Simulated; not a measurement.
The compound is RhSe2 (1T sheet).

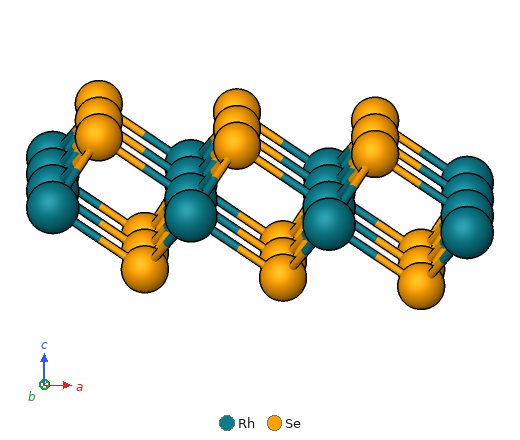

The structure (rhodium blue, selenium orange). 3×3×1 cells are drawn. Some periodic images of atoms are drawn too.

The cell holds 3 atoms: 1 Rh and 2 Se. Its edges and angles: a = 3.511 Å, b = 3.511 Å, c = 29.947 Å, α = 90.0°, β = 90.0°, γ = 120.0°. Vacuum lies along c.

```
Rh Se
1.0
     0.00000    2.48249    2.48249
     2.48249   -2.48249    0.00000
    17.28985   17.28985  -17.28985
Rh Se
1 2
Direct
  0.00000 0.00000 0.31845
  0.33333 0.66667 0.36412
  0.66667 0.33333 0.27279
```

The structure was relaxed with LDA. The structure was generated from a model, not taken from a measurement. The runs that relaxed it are not among those shown. The program's search for lower electronic states was switched off, so nothing shows that the state found is the lowest. PAW set soft_2, made with PBE.

A constrained-RPA run (non-magnetic LDA; Rh t2g + anion p, bands v9 to v1, 6×6×1 mesh, medium accuracy) builds 9 functions on bands 6.4 eV wide, with 17.0 electrons in the window. The bare on-site interaction is 15.9 eV and the bare J 0.63 eV.

**Question.** What U and J survive the screening?

On the Rh t2g shell, U = 3.59 eV (23 % of the bare value), U′ = 2.67 eV, J = 0.45 eV.

The parent state is non-magnetic and the interaction static (zero frequency); U depends on the window and the orbitals, so it belongs to this model alone. A window that holds the anion p bands defines a model with explicit ligands; its U belongs to that model and is not the U of DFT+U.

Run time: 11 min on 4 threads of Arm Neoverse V1, shared host (SCF and constrained RPA, LDA, RhSe2, 3 atoms, k-mesh 12×12×1, cutoff 420 eV, screening k-mesh 6×6×1).

[Paths, hosts, dates, memory and timing lines, banners, echoed tables and standing remarks are left out of the program output.]

[Logs are printed without paths, hosts, clocks, repeated set-up lines and the standing remarks that a program may print on its own settings, such as how far it seeks lower states.]

[Runs of the session that timed out or met a known fault of the program may be left out.]

[Hosts, paths, dates, database ids (printed as entryN), source tags and the programs' standing remarks are cut or masked in the printed files.]
